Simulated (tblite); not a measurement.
# doublet C2H3FOSi+ at 3 levels

Wanted: a comparison of 3 runs (GFN1-xTB, IPEA1-xTB, GFN2-xTB) of doublet C2H3FOSi+. 

The calculation is run with tblite 0.8.0.

29 further runs of the same task are left out: 29 set aside as unsound or not needed.

## Step 1: The system as given

C2H3FOSi+ has 8 atoms, charge +1, and is taken as a doublet. SMILES of the parent species: `C#C[SiH](O)F`. Geometry: relaxed at GFN2-xTB. This is one conformer, not always the lowest. That shape belongs to the parent species and isn't relaxed for this state.

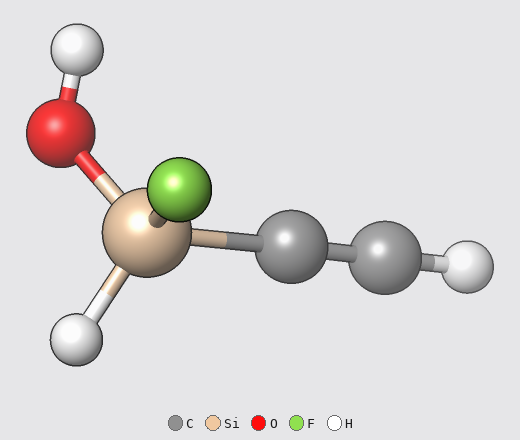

Viewed from a chosen angle; carbon grey, silicon light orange, oxygen red, fluorine green, hydrogen white.

## Step 2: Energy and gradient at GFN1-xTB (run 1)

Input file geom.xyz:

```xyz
8

C     -0.549960     1.876040     1.072570
C     -0.275830     0.941780     0.368650
Si     0.129660    -0.483620    -0.737510
O     -0.072760    -1.918830    -0.028870
F      1.698790    -0.324940    -1.083670
H     -0.783730     2.693850     1.691920
H     -0.618600    -0.551040    -1.970480
H      0.472410    -2.233250     0.687400
```

Input file calc.py:

```python
import json
import numpy as np
from ase.io import read
from tblite.ase import TBLite
from ase.units import kJ, mol as mol_
from ase.units import Debye

system = read("geom.xyz")
start = system.get_positions()

system.calc = TBLite(method="GFN1-xTB", charge=1, multiplicity=2, accuracy=0.1)
print(f"Energy: {system.get_potential_energy() / (kJ / mol_):.6f} kJ/mol")
print(f"Dipole: {np.linalg.norm(system.get_dipole_moment()) / Debye:.4f} D")
print("Charges:", np.round(system.get_charges(), 4))
print("Forces (eV/angstrom):")
for a, F in zip(system, system.get_forces()):
    print(f"{a.symbol:<2} {F[0]:11.6f} {F[1]:11.6f} {F[2]:11.6f}")
json.dump(dict(energy=system.get_potential_energy(), forces=system.get_forces().tolist(), dipole=system.get_dipole_moment().tolist(), charges=system.get_charges().tolist(),
               symbols=system.get_chemical_symbols(), start=start.tolist(), final=system.positions.tolist()), open("results.json", "w"))
```

On the command line:

```bash
$ python calc.py
```

What it wrote:

```text
------------------------------------------------------------
  cycle        total energy    energy error   density error
------------------------------------------------------------
      1     -16.77084328406  -1.6973227E+01   7.0523801E-01
      2     -16.94131273662  -1.7046945E-01   3.4786697E-01
      3     -16.83269083982   1.0862190E-01   3.3139298E-01
      4     -17.04236949784  -2.0967866E-01   1.3541313E-01
      5     -17.04553598867  -3.1664908E-03   6.5630309E-02
      6     -17.05699362560  -1.1457637E-02   5.8103923E-02
      7     -17.06218961557  -5.1959900E-03   3.2701761E-02
      8     -17.06421025002  -2.0206345E-03   5.9977900E-03
      9     -17.06431267894  -1.0242891E-04   8.6293256E-04
     10     -17.06431127724   1.4016927E-06   8.8146035E-04
     11     -17.06431159380  -3.1655970E-07   8.7500874E-04
     12     -17.06431305533  -1.4615278E-06   5.4893224E-04
     13     -17.06431382643  -7.7109677E-07   1.8032049E-04
     14     -17.06431392258  -9.6154054E-08   1.3537126E-05
     15     -17.06431392079   1.7919533E-09   2.8961358E-05
     16     -17.06431392308  -2.2903137E-09   4.1221197E-06
     17     -17.06431392313  -4.6661341E-11   1.2453471E-06
------------------------------------------------------------

 total:                                   0.013 sec
Energy: -44802.350041 kJ/mol
Dipole: 2.3527 D
Charges: [ 0.0975  0.0755  0.6505 -0.4517 -0.175   0.1538  0.2167  0.4328]
Forces (eV/angstrom):
C    -0.416305    0.722544    0.286037
C     0.007117   -0.705627   -0.835944
Si    1.695832   -1.138320    0.227572
O     0.109331    1.326874   -0.201581
F    -1.174050    0.173299   -0.033248
H     0.049848    0.350331    0.445623
H    -0.161227    0.166132   -0.124817
H    -0.110547   -0.895233    0.236359
```

It took 1.4 s on 1 thread of Intel Xeon at 2.50GHz (Skylake/Cascade Lake), shared host; peak memory 0.091 GiB.

## Step 3: Energy and gradient at IPEA1-xTB (run 2)

Input file calc.py:

```python
"""IPEA1-xTB energy and gradient with ASE"""
import json
import numpy as np
from ase import Atoms
from ase.units import Bohr
from tblite.ase import TBLite
from ase.units import kJ, mol as mol_
from ase.units import Debye

system = Atoms(["C", "C", "Si", "O", "F", "H", "H", "H"], positions=Bohr * np.array([
    [-1.039274, 3.545202, 2.026864],
    [-0.521243, 1.779706, 0.696648],
    [0.245022, -0.913909, -1.393692],
    [-0.137496, -3.626063, -0.054556],
    [3.210248, -0.614048, -2.047840],
    [-1.481035, 5.090639, 3.197265],
    [-1.168985, -1.041315, -3.723668],
    [0.892726, -4.220231, 1.298998],
]))
start = system.get_positions()

system.calc = TBLite(
    method="IPEA1-xTB",
    charge=1,
    multiplicity=2,
    accuracy=0.1,
    spin_polarization=1.0,
    verbosity=0,
)
print(f"Energy: {system.get_potential_energy() / (kJ / mol_):.6f} kJ/mol")
print(f"Dipole: {np.linalg.norm(system.get_dipole_moment()) / Debye:.4f} D")
for a, q in zip(system, system.get_charges()):
    print(f"{a.symbol}{a.index + 1} {q:+.4f}")
print("Forces (eV/angstrom):")
for a, F in zip(system, system.get_forces()):
    print(f"{a.symbol:<2} {F[0]:11.6f} {F[1]:11.6f} {F[2]:11.6f}")
json.dump(dict(energy=system.get_potential_energy(), forces=system.get_forces().tolist(), dipole=system.get_dipole_moment().tolist(), charges=system.get_charges().tolist(),
               symbols=system.get_chemical_symbols(), start=start.tolist(), final=system.positions.tolist()), open("results.json", "w"))
```

On the command line:

```bash
$ python calc.py
```

What it wrote:

```text
Energy: -47403.027917 kJ/mol
Dipole: 2.7251 D
C1 +0.0809
C2 +0.0614
Si3 +0.5276
O4 -0.2430
F5 -0.1191
H6 +0.1839
H7 +0.1997
H8 +0.3087
Forces (eV/angstrom):
C    -0.847409    1.271185    0.788766
C     0.328747   -1.673107   -1.666741
Si    1.653923   -1.793775    1.070870
O     0.227161    2.354935   -0.609259
F    -1.230371    0.262935   -0.156418
H     0.190026    0.361310    0.381800
H    -0.102575    0.191874    0.038857
H    -0.219502   -0.975356    0.152126
```

It took 0.39 s on 1 thread of Intel Xeon at 2.50GHz (Skylake/Cascade Lake), shared host.

## Step 4: Energy and forces at GFN2-xTB (run 3)

Input file calc.py:

```python
import json
import numpy as np
from tblite.interface import Calculator

symbols = ["C", "C", "Si", "O", "F", "H", "H", "H"]
numbers = np.array([6, 6, 14, 8, 9, 1, 1, 1])
positions = np.array([  # bohr
    [-1.039274, 3.545202, 2.026864],
    [-0.521243, 1.779706, 0.696648],
    [0.245022, -0.913909, -1.393692],
    [-0.137496, -3.626063, -0.054556],
    [3.210248, -0.614048, -2.047840],
    [-1.481035, 5.090639, 3.197265],
    [-1.168985, -1.041315, -3.723668],
    [0.892726, -4.220231, 1.298998],
])

calc = Calculator("GFN2-xTB", numbers, positions, charge=1, uhf=1)
calc.set("verbosity", 0)
calc.set("accuracy", 0.1)
sp = calc.singlepoint()

print(f"Total energy: {sp.get('energy') * 27.211386:.8f} eV")
eps = np.atleast_2d(sp.get("orbital-energies")) * 27.211386
occ = np.atleast_2d(sp.get("orbital-occupations"))
filled = occ.sum(axis=0) if eps.shape[0] == 1 else occ[0]
homo = np.nonzero(filled > 0.5)[0].max()
print("  MO   occupation   energy/eV")
for i in range(max(0, homo - 4), min(eps.shape[1], homo + 5)):
    print(f"{i + 1:4d} {filled[i]:10.4f} {eps[0, i]:12.4f}")
mu = sp.get("dipole") * 2.541746
print(f"dipole: {np.linalg.norm(mu):.4f} D, components " + " ".join(f"{c:.4f}" for c in mu))
q = sp.get("charges")
g = sp.get("gradient")
print("atom     charge      dE/dx        dE/dy        dE/dz   (Eh/bohr)")
for i, s in enumerate(symbols):
    print(f"{s:<2}{i + 1:<3} {q[i]:9.4f} {g[i, 0]:12.7f} {g[i, 1]:12.7f} {g[i, 2]:12.7f}")
print(f"gradient norm {np.linalg.norm(g):.6f} Eh/bohr")
out = {k: np.asarray(sp.get(k)).tolist() for k in ("energy", "gradient", "charges", "dipole", "orbital-energies", "orbital-occupations")}
out.update(symbols=symbols, positions=(positions * 0.529177210903).tolist())
json.dump(out, open("results.json", "w"))
```

On the command line:

```bash
$ python calc.py
```

What it wrote:

```text
Total energy: -430.64835089 eV
  MO   occupation   energy/eV
  10     2.0000     -19.0942
  11     2.0000     -19.0004
  12     1.9982     -18.4256
  13     1.9967     -18.4095
  14     1.0051     -18.1258
  15     0.0000     -12.4902
  16     0.0000     -12.2492
  17     0.0000      -9.8796
  18     0.0000      -9.6731
dipole: 2.0472 D, components -1.8741 0.7836 -0.2545
atom     charge      dE/dx        dE/dy        dE/dz   (Eh/bohr)
C 1      0.0217    0.0012252    0.0090994    0.0107454
C 2      0.0138    0.0082479   -0.0135476   -0.0053698
Si3      0.6645   -0.0299463    0.0326220   -0.0076631
O 4     -0.3492    0.0031804   -0.0274528    0.0076266
F 5     -0.1691    0.0147725   -0.0023729   -0.0016630
H 6      0.2336   -0.0015644   -0.0060049   -0.0077231
H 7      0.1952    0.0074587   -0.0033041    0.0077780
H 8      0.3895   -0.0033740    0.0109609   -0.0037312
gradient norm 0.062602 Eh/bohr
```

Wall time 0.33 s (1 thread of Intel Xeon at 2.50GHz (Skylake/Cascade Lake), shared host).

## Step 5: All runs side by side

| run | level | spin polarization | energy (Eh) | largest force (eV/Å) | wall time |
| --- | --- | --- | --- | --- | --- |
| 1 | GFN1-xTB | – | -17.064314 | 2.055 | 1.4 s |
| 2 | IPEA1-xTB | 1 | -18.054860 | 2.665 | 0.39 s |
| 3 | GFN2-xTB | – | -15.826035 | 2.311 | 0.33 s |

## Step 6: Outcome

```
                                    quantity         value
                         run 3: total energy  -15.82604 Eh
run 3: HOMO energy (as the program lists it)     -18.13 eV
run 3: LUMO energy (as the program lists it)     -12.49 eV
             run 3: largest force on an atom    2.311 eV/Å
```

What this shows: Force-field and semi-empirical energies have zeros of their own, so their totals don't compare. All runs together took 2.1 s, the longest 1.4 s.
